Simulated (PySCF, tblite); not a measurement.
# C6H16BNSi: geometry, infrared bands and NMR shifts

Aim: predict the infrared bands and NMR shifts of C6H16BNSi (`C=CN([SiH3])[C@H](C)B(C)C`).

Programs: tblite 0.8.0 and PySCF 2.14.0, with density-fitted response routines of our own. Each step states its level of theory. These are calculated values for one molecule in the gas phase, unless marked as measured. Atoms count from 0, in the outputs and in this text.

## Step 1: The molecule as given

25 atoms, charge 0, multiplicity 1; geometry from: force field or distance geometry start.

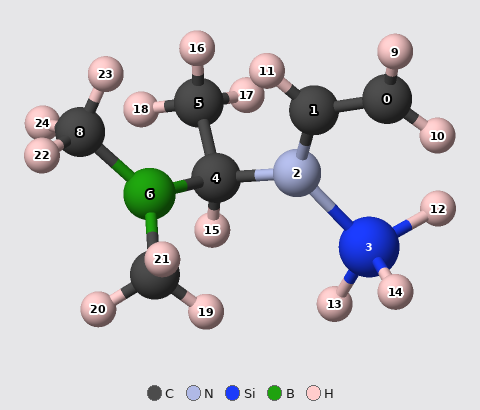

The starting geometry (carbon dark grey, nitrogen light blue, silicon blue, boron green, hydrogen pink), atoms numbered; sticks join atoms by distance.

## Step 2: Relaxing the molecule with GFN2-xTB

The job: settings as JSON, then the geometry in Å.

```
{"job": {"kind": "relax", "xc": "GFN2-xTB", "basis": "xTB"}, "charge": 0, "multiplicity": 1}
C      2.781300     1.029900    -0.772300
C      1.520100     0.562800    -0.791900
N      0.989200    -0.309600     0.247600
Si     1.906500    -0.727800     1.731400
C     -0.382800    -0.851700     0.102600
C     -0.463900    -1.777700    -1.127400
B     -1.471500     0.343700     0.065200
C     -1.603300     1.301000     1.339500
C     -2.392300     0.606800    -1.201700
H      3.102500     1.672700    -1.572500
H      3.476100     0.799400     0.010300
H      0.891600     0.839100    -1.614800
H      3.131000    -1.448500     1.374600
H      1.108400    -1.597100     2.618600
H      2.252000     0.504200     2.466700
H     -0.648800    -1.472000     0.989400
H     -0.281800    -1.218600    -2.066600
H      0.309300    -2.578700    -1.036400
H     -1.455900    -2.262800    -1.168600
H     -0.901200     0.985100     2.140700
H     -2.650100     1.252200     1.729800
H     -1.379600     2.342200     1.038100
H     -3.054600     1.487500    -1.003100
H     -1.769500     0.819700    -2.087500
H     -3.023400    -0.277400    -1.402200
```

On the command line:

```bash
> OMP_NUM_THREADS=1 python probes_run.py task.json out
```

This one command runs all jobs of the session in turn.

The log of the run:

```text
step      E/eV     max force
  0    -730.99698    2.551
  1    -731.17676    0.984
  2    -731.27295    0.944
  3    -731.32429    0.679
  4    -731.35603    0.441
  5    -731.37358    0.375
  6    -731.39305    0.288
  7    -731.40546    0.246
  8    -731.41182    0.186
  9    -731.41545    0.114
 10    -731.41874    0.121
 11    -731.42150    0.126
 12    -731.42341    0.089
 13    -731.42478    0.084
 14    -731.42610    0.083
 15    -731.42747    0.093
 16    -731.42880    0.077
 17    -731.43013    0.092
 18    -731.43143    0.093
 19    -731.43252    0.065
 20    -731.43332    0.057
 21    -731.43399    0.058
 22    -731.43481    0.082
 23    -731.43584    0.091
 24    -731.43685    0.072
 25    -731.43764    0.060
 26    -731.43832    0.058
 27    -731.43910    0.065
 28    -731.44000    0.095
 29    -731.44091    0.096
 30    -731.44176    0.078
 31    -731.44264    0.066
 32    -731.44354    0.063
 33    -731.44429    0.054
 34    -731.44483    0.048
 35    -731.44531    0.056
 36    -731.44588    0.063
 37    -731.44650    0.071
 38    -731.44704    0.059
 39    -731.44751    0.052
 40    -731.44799    0.060
 41    -731.44848    0.057
 42    -731.44884    0.043
 43    -731.44908    0.038
 44    -731.44930    0.037
 45    -731.44965    0.061
 46    -731.45017    0.078
 47    -731.45074    0.064
 48    -731.45121    0.042
 49    -731.45160    0.040
 50    -731.45208    0.064
 51    -731.45273    0.084
 52    -731.45345    0.071
 53    -731.45409    0.057
 54    -731.45462    0.046
 55    -731.45516    0.061
 56    -731.45570    0.065
 57    -731.45616    0.043
 58    -731.45648    0.034
 59    -731.45675    0.042
 60    -731.45711    0.057
 61    -731.45764    0.061
 62    -731.45833    0.059
 63    -731.45906    0.053
 64    -731.45967    0.054
 65    -731.46013    0.044
 66    -731.46049    0.048
 67    -731.46085    0.050
 68    -731.46126    0.053
 69    -731.46175    0.072
 70    -731.46239    0.064
 71    -731.46334    0.074
 72    -731.46415    0.083
 73    -731.46507    0.075
 74    -731.46599    0.080
 75    -731.46702    0.079
 76    -731.46816    0.078
 77    -731.46940    0.075
 78    -731.47053    0.069
 79    -731.47139    0.063
 80    -731.47204    0.059
 81    -731.47267    0.063
 82    -731.47335    0.051
 83    -731.47409    0.057
 84    -731.47479    0.058
 85    -731.47534    0.061
 86    -731.47592    0.071
 87    -731.47661    0.064
 88    -731.47826    0.069
 89    -731.47887    0.047
 90    -731.47951    0.048
 91    -731.47984    0.042
 92    -731.48023    0.042
 93    -731.48057    0.034
 94    -731.48080    0.024
 95    -731.48093    0.022
 96    -731.48104    0.024
 97    -731.48121    0.027
 98    -731.48138    0.021
 99    -731.48151    0.019
100    -731.48159    0.016
101    -731.48168    0.018
102    -731.48180    0.020
103    -731.48194    0.028
104    -731.48207    0.027
105    -731.48217    0.018
106    -731.48226    0.017
107    -731.48234    0.015
108    -731.48241    0.016
109    -731.48246    0.016
110    -731.48250    0.017
111    -731.48255    0.018
112    -731.48261    0.020
113    -731.48267    0.017
114    -731.48272    0.015
115    -731.48277    0.013
116    -731.48282    0.017
117    -731.48289    0.022
118    -731.48295    0.018
119    -731.48301    0.019
120    -731.48306    0.018
121    -731.48311    0.016
122    -731.48318    0.020
123    -731.48326    0.025
124    -731.48335    0.024
125    -731.48344    0.021
126    -731.48353    0.021
127    -731.48363    0.022
128    -731.48373    0.018
129    -731.48381    0.014
130    -731.48386    0.012
131    -731.48388    0.012
132    -731.48390    0.009
```

Hardware: 1 thread of Intel Xeon 6975P-C, shared host.

Step by step: (not every step is listed)

```csv
step,energy from step 0 (eV),largest force (eV/Å)
0,0.0000,2.5505
1,-0.1798,0.9845
2,-0.2760,0.9435
3,-0.3273,0.6786
4,-0.3591,0.4408
5,-0.3766,0.3749
6,-0.3961,0.2878
7,-0.4085,0.2455
8,-0.4148,0.1863
19,-0.4355,0.0647
30,-0.4448,0.0780
41,-0.4515,0.0568
52,-0.4565,0.0706
63,-0.4621,0.0532
74,-0.4690,0.0796
85,-0.4784,0.0607
96,-0.4841,0.0238
107,-0.4854,0.0151
118,-0.4860,0.0185
127,-0.4866,0.0219
128,-0.4868,0.0181
129,-0.4868,0.0140
130,-0.4869,0.0119
131,-0.4869,0.0124
132,-0.4869,0.0094
```

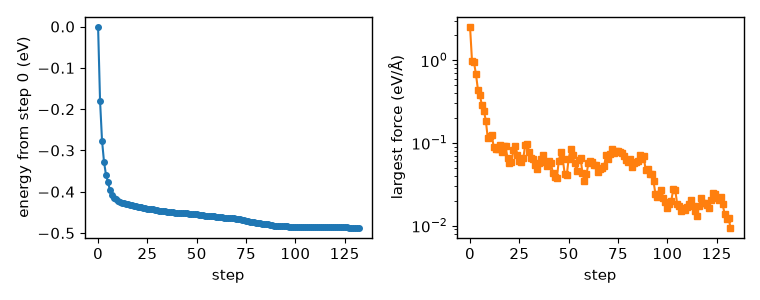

Energy and force, step by step.

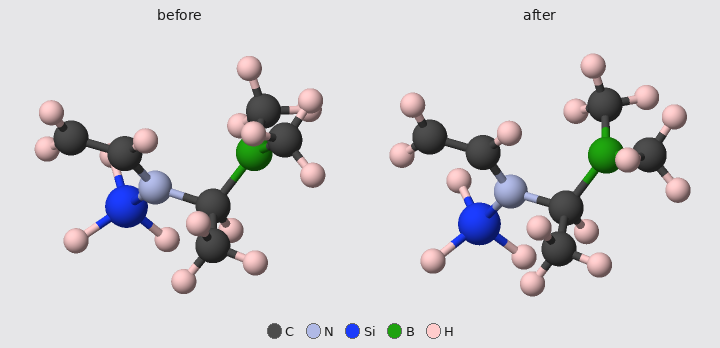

The geometry before (left) and after (right).

Distances of close pairs at the start and the end, largest changes first:

```csv
bond,before (Å),after (Å),change (Å)
C1–N2,1.457,1.377,-0.080
N2–Si3,1.794,1.728,-0.065
C8–H22,1.120,1.087,-0.032
C7–H20,1.118,1.090,-0.028
C5–H17,1.117,1.089,-0.028
B6–C7,1.599,1.574,-0.025
C7–H19,1.111,1.087,-0.024
C5–H16,1.108,1.088,-0.020
```

The next job starts from the end point, and lists it.

## Step 3: Infrared spectrum with GFN2-xTB

The job: settings as JSON, then the geometry in Å.

```
{"job": {"kind": "ir", "xc": "GFN2-xTB", "basis": "xTB"}, "charge": 0, "multiplicity": 1}
C      2.678789     1.160912    -0.477452
C      1.435325     0.697352    -0.435923
N      0.952896    -0.289706     0.394072
Si     1.923950    -1.017534     1.624766
C     -0.386386    -0.772928     0.058748
C     -0.299427    -1.717529    -1.147525
B     -1.458982     0.409756    -0.030270
C     -1.382762     1.590875     1.008021
C     -2.625196     0.354359    -1.089019
H      2.944168     1.957278    -1.148663
H      3.461437     0.769222     0.147179
H      0.684907     1.115038    -1.098858
H      3.031335    -1.811961     1.074715
H      1.015301    -1.892727     2.366982
H      2.450423     0.034546     2.497627
H     -0.718114    -1.383101     0.911712
H      0.023604    -1.175867    -2.034094
H      0.424872    -2.505878    -0.949272
H     -1.265836    -2.172285    -1.347455
H     -0.581511     1.485892     1.735551
H     -2.322514     1.690521     1.550921
H     -1.237939     2.543833     0.499115
H     -3.293465     1.211377    -1.053780
H     -2.233582     0.281637    -2.102969
H     -3.232227    -0.538937    -0.944997
```

The log of the run:

```text
mode    cm-1     km/mol
  1      37.1      0.07
  2      42.3      0.07
  3      49.9      0.15
  4      76.9      0.40
  5     106.1      3.67
  6     137.2      0.53
  7     167.2      0.54
  8     192.1      0.05
  9     208.0      1.39
 10     219.0      0.30
 11     231.7      1.70
 12     265.6      0.73
 13     315.0      0.83
 14     338.3      1.62
 15     412.8      4.25
 16     465.0      5.44
 17     520.3     12.90
 18     564.7     79.09
 19     616.7     67.06
 20     643.5      1.97
 21     645.3      1.08
 22     714.4      1.10
 23     717.1      0.34
 24     773.6    142.93
 25     798.3     63.80
 26     802.6    136.63
 27     821.6    438.56
 28     851.3     27.64
 29     865.7      6.40
 30     870.2    132.13
 31     982.2     28.51
 32     986.6     18.38
 33     998.3      7.67
 34    1020.8      6.84
 35    1070.0     70.85
 36    1139.9     58.49
 37    1148.7    145.41
 38    1156.1    133.53
 39    1222.4     73.10
 40    1266.4     31.47
 41    1310.5     53.54
 42    1333.8     46.03
 43    1384.0     43.59
 44    1389.7     22.19
 45    1400.3      5.63
 46    1413.9     41.62
 47    1483.0      1.09
 48    1484.2      4.24
 49    1487.4      0.68
 50    1489.0      0.05
 51    1500.9      2.05
 52    1508.1      1.27
 53    1698.1    198.68
 54    2192.8    377.04
 55    2238.4    320.11
 56    2249.4    217.42
 57    2874.1     40.58
 58    2996.9     14.07
 59    3003.0     34.19
 60    3013.7      3.97
 61    3016.2     27.09
 62    3018.1     76.29
 63    3019.4     26.38
 64    3031.1     31.59
 65    3037.6     18.80
 66    3039.3     55.55
 67    3041.9     32.16
 68    3117.5     21.26
 69    3144.4     59.72
```

Hardware: 1 thread of Intel Xeon 6975P-C, shared host.

The strongest bands and the atoms that carry them (share of the mass-weighted mode):

```csv
cm⁻¹,km/mol,atoms
774,142.9,"H13 51 %, H14 29 %"
803,136.6,"H12 54 %, H14 33 %"
822,438.6,"H13 36 %, H12 26 %, H14 25 %, Si3 10 %"
1149,145.4,"N2 42 %, H15 21 %, C4 16 %"
1698,198.7,"C1 54 %, C0 37 %"
2193,377.0,H12 92 %
2238,320.1,H14 85 %
2249,217.4,H13 87 %
```

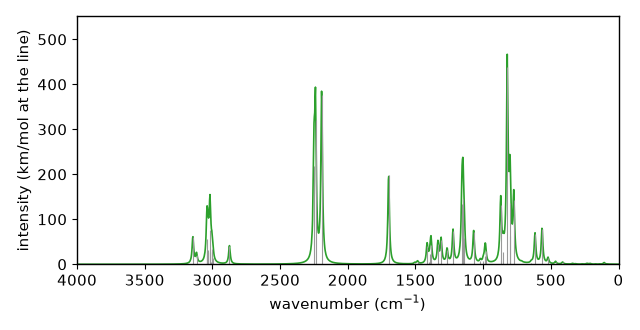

The infrared spectrum from these modes, unscaled. Lines are broadened to a width of 14 cm⁻¹ (Lorentzian).

## Step 4: Nuclear shieldings: PBE0/pcSseg-1

Settings changed since step 3:

```diff
@@ -1,2 +1,2 @@
-{"job": {"kind": "ir", "xc": "GFN2-xTB", "basis": "xTB"}, "charge": 0, "multiplicity": 1}
+{"job": {"kind": "nmr", "xc": "PBE0", "basis": "pcSseg-1"}, "charge": 0, "multiplicity": 1}
 C      2.678789     1.160912    -0.477452
```

With the program's defaults for keys left out, this is: GIAO PBE0/pcSseg-1 NMR shielding, non-relativistic, gas phase.

The log of the run:

```text
coarse grid: 20208 points
cycle   1  E = -606.6479862960  dE =  7.976e-01  |g| = 5.768e-01  |ddm| = 4.346e+00
cycle   2  E = -606.6382189676  dE =  9.767e-03  |g| = 6.111e-01  |ddm| = 1.085e+00
cycle   3  E = -606.7359175212  dE = -9.770e-02  |g| = 4.404e-02  |ddm| = 5.865e-01
cycle   4  E = -606.7360933198  dE = -1.758e-04  |g| = 3.557e-02  |ddm| = 6.693e-02
cycle   5  E = -606.7364017558  dE = -3.084e-04  |g| = 9.212e-03  |ddm| = 3.637e-02
cycle   6  E = -606.7364192935  dE = -1.754e-05  |g| = 3.129e-03  |ddm| = 1.065e-02
cycle   7  E = -606.7364211987  dE = -1.905e-06  |g| = 4.647e-04  |ddm| = 2.437e-03
final grid: 187328 points
cycle   8  E = -606.7859954978  dE = -5.939e-05  |g| = 9.837e-03  |ddm| = 3.809e-02
cycle   9  E = -606.7859876158  dE =  7.882e-06  |g| = 1.134e-02  |ddm| = 1.949e-02
cycle  10  E = -606.7860197839  dE = -3.217e-05  |g| = 1.823e-03  |ddm| = 1.147e-02
cycle  11  E = -606.7860205616  dE = -7.777e-07  |g| = 2.832e-04  |ddm| = 1.788e-03
cycle  12  E = -606.7860205802  dE = -1.859e-08  |g| = 6.275e-05  |ddm| = 2.943e-04
cycle  13  E = -606.7860205811  dE = -8.629e-10  |g| = 1.902e-05  |ddm| = 9.015e-05
converged SCF energy = -606.7860205811

GIAO shielding tensors (ppm)
atom      isotropic    diamagn.    paramagn.     s11        s22        s33       span
  0 C       97.763     256.625    -158.862     12.114    117.565    163.609    151.494
  1 C       34.878     256.485    -221.608    -72.079     57.577    119.135    191.214
  2 N      178.505     332.036    -153.530    119.459    198.115    217.942     98.483
  3 Si     403.543     883.118    -479.574    353.922    377.697    479.011    125.089
  4 C      122.511     249.457    -126.945    100.364    115.759    151.411     51.046
  5 C      164.747     248.692     -83.945    148.562    164.134    181.546     32.984
  6 B        6.797     189.416    -182.618    -52.011    -41.523    113.926    165.937
  7 C      171.830     254.394     -82.564    149.051    177.097    189.342     40.291
  8 C      172.995     253.803     -80.808    151.471    183.478    184.035     32.564
  9 H       27.667      30.642      -2.974     25.437     25.552     32.014      6.577
 10 H       27.748      32.517      -4.769     24.752     25.499     32.994      8.242
 11 H       26.274      35.443      -9.169     23.627     24.267     30.928      7.302
 12 H       26.763      30.633      -3.870     23.229     24.466     32.593      9.364
 13 H       27.249      31.641      -4.392     23.902     26.497     31.348      7.445
 14 H       26.800      31.084      -4.284     23.573     24.820     32.006      8.432
 15 H       29.027      35.219      -6.192     24.746     30.541     31.794      7.048
 16 H       30.353      32.292      -1.939     27.643     28.838     34.579      6.936
 17 H       30.474      31.517      -1.043     25.804     30.049     35.568      9.764
 18 H       30.430      31.902      -1.471     25.496     29.099     36.696     11.201
 19 H       30.279      34.213      -3.935     25.482     30.918     34.437      8.955
 20 H       30.874      30.346       0.528     26.734     29.010     36.879     10.145
 21 H       30.816      31.275      -0.460     27.282     29.373     35.792      8.510
 22 H       30.570      30.138       0.433     26.566     29.559     35.586      9.021
 23 H       30.888      31.891      -1.004     26.530     30.912     35.221      8.691
 24 H       31.035      30.727       0.308     26.458     30.231     36.416      9.957
```

It took 41 s on 1 thread of Intel Xeon 6975P-C, shared host; peak memory 1.1 GiB.

Shifts follow as δ = σ(reference) − σ, with reference shieldings (ppm) from runs at the same level and on the same kind of geometry: 1H TMS 31.72, 13C TMS 186.9, 29Si TMS 349.2, 15N NH3 267.7, 11B BF3·OEt2 100.1. The references are single molecules in the gas phase, so shifts against H2O, NH3, PH3, H3PO4 or CFCl3 are not on the usual liquid scales and can be off by tens of ppm. Atoms listed in one row are averaged.

```csv
atoms,environment,σ (ppm),δ (ppm),δ scaled to CDCl3
C1,alkene carbon bearing nitrogen,34.9,152.0,146.5
C0,β carbon of an enol-ether or enamine type C=C,97.8,89.2,85.1
C4,sp3 CH bonded to B and N,122.5,64.4,61.0
C5,methyl carbon,164.7,22.2,19.7
"C7, C8",methyl carbon bonded to B,172.4,14.5,12.2
H11,hydrogen on an alkene carbon bearing nitrogen,26.27,5.44,5.24
"H12, H13, H14",hydrogen on a silicon bonded to N,26.94,4.78,–
H9,hydrogen on a β carbon of an enol-ether or enamine type C=C,27.67,4.05,3.92
H10,hydrogen on a β carbon of an enol-ether or enamine type C=C,27.75,3.97,3.85
H15,hydrogen on an sp3 CH bonded to B and N,29.03,2.69,2.64
"H16, H17, H18",hydrogen on a methyl carbon,30.42,1.30,1.33
"H19, H20, H21, H22, H23, H24",hydrogen on a methyl carbon bonded to B,30.74,0.97,1.02
N2,enamine nitrogen,178.5,89.2,–
Si3,"silicon bonded to N, 3 H",403.5,-54.4,–
B6,boron bonded to 3 C,6.8,93.3,–
```

The scaled column applies a straight-line fit of computed shieldings to shifts measured in CDCl3 (root-mean-square error 0.16 ppm for H, 1.9 ppm for C).

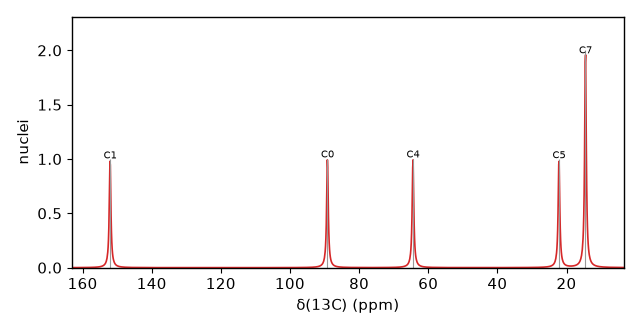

13C lines at the computed shifts, without couplings. Lines are broadened to a width of 0.55 ppm (Lorentzian).

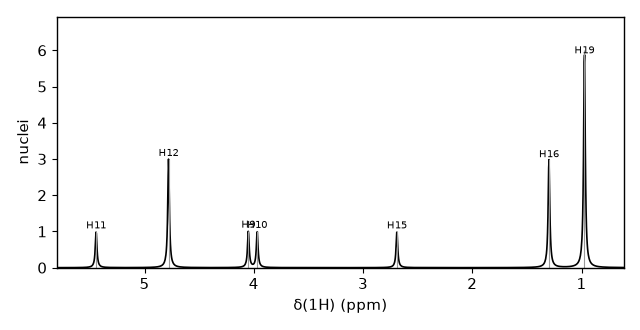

1H lines at the computed shifts, without couplings. Lines are broadened to a width of 0.02 ppm (Lorentzian).

Charges from the same density, by scheme (e):

```csv
atoms,Mulliken,IAO,Hirshfeld,ESP fit
C0,-0.25,-0.43,-0.16,-0.67
C1,0.09,-0.02,0.00,-0.02
N2,-0.76,-0.45,-0.14,-0.19
Si3,0.60,0.73,0.35,0.41
C4,-0.26,-0.13,-0.04,0.12
C5,-0.18,-0.42,-0.13,-0.45
B6,0.39,0.33,0.21,0.59
"C7, C8",-0.50,-0.58,-0.20,-0.75
```

IAO charges:

C0 -0.43; C1 -0.02; N2 -0.45; Si3 0.73; C4 -0.13; C5 -0.42; B6 0.33; C7 -0.57; C8 -0.58; H9 0.15; H10 0.14; H11 0.13; H12 -0.14; H13 -0.12; H14 -0.13; H15 0.15; H16 0.14; H17 0.14; H18 0.14; H19 0.15; H20 0.16; H21 0.17; H22 0.15; H23 0.16; H24 0.16

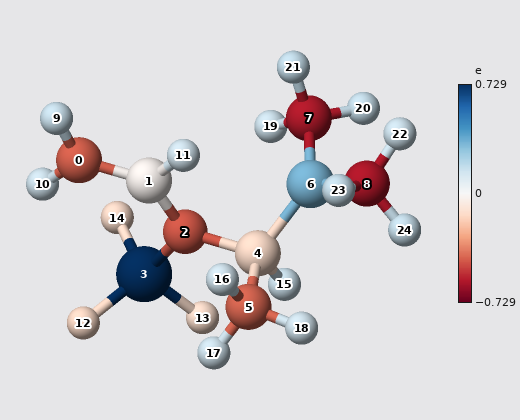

IAO charges, as colours on the atoms.

Mayer bond orders: C0–C1 1.91, C1–N2 1.04, N2–Si3 0.91, N2–C4 0.92, C4–C5 1.05, C4–B6 0.93, B6–C7 1.11, B6–C8 1.06.

## Step 5: What came out

| quantity | value |
| --- | --- |
| strongest single infrared mode (GFN2-xTB) | 822 cm⁻¹, 439 km/mol |
| zero-point energy (GFN2-xTB) | 127.8 kcal/mol |
| 13C shifts against TMS (PBE0/pcSseg-1, means over atoms taken as alike) | 152.0, 89.2, 64.4, 22.2, 14.5 ppm |
| 1H shifts against TMS (PBE0/pcSseg-1, means over atoms taken as alike) | 5.44, 4.78, 4.05, 3.97, 2.69, 1.30, 0.97 ppm |
| 15N shifts against NH3 (PBE0/pcSseg-1) | 89.2 ppm |
| 29Si shifts against TMS (PBE0/pcSseg-1) | -54.4 ppm |
| 11B shifts against BF3·OEt2 (PBE0/pcSseg-1) | 93.3 ppm |

Relaxing lowered the energy by 0.487 eV in 132 steps; the close pair that moved most is C1–N2, from 1.457 to 1.377 Å. No mode is imaginary among the 69: a minimum at this level. The strongest single mode, at 822 cm⁻¹, moves mainly H13, H12 and H14. GFN2-xTB is a fitted tight-binding method: band positions and strengths are rough. Its intensities can rank the bands wrongly. C1 (alkene carbon bearing nitrogen) lies farthest downfield among carbon, at 152.0 ppm; an sp2 carbon further deshielded by the attached heteroatom. The most deshielded hydrogen is H11 (hydrogen on an alkene carbon bearing nitrogen), at 5.44 ppm: a vinylic proton, deshielded by the sp2 carbon and the C=C anisotropy. At PBE0/pcSseg-1: Shielding is most anisotropic at C1 (span 191 ppm, paramagnetic term -222 ppm).
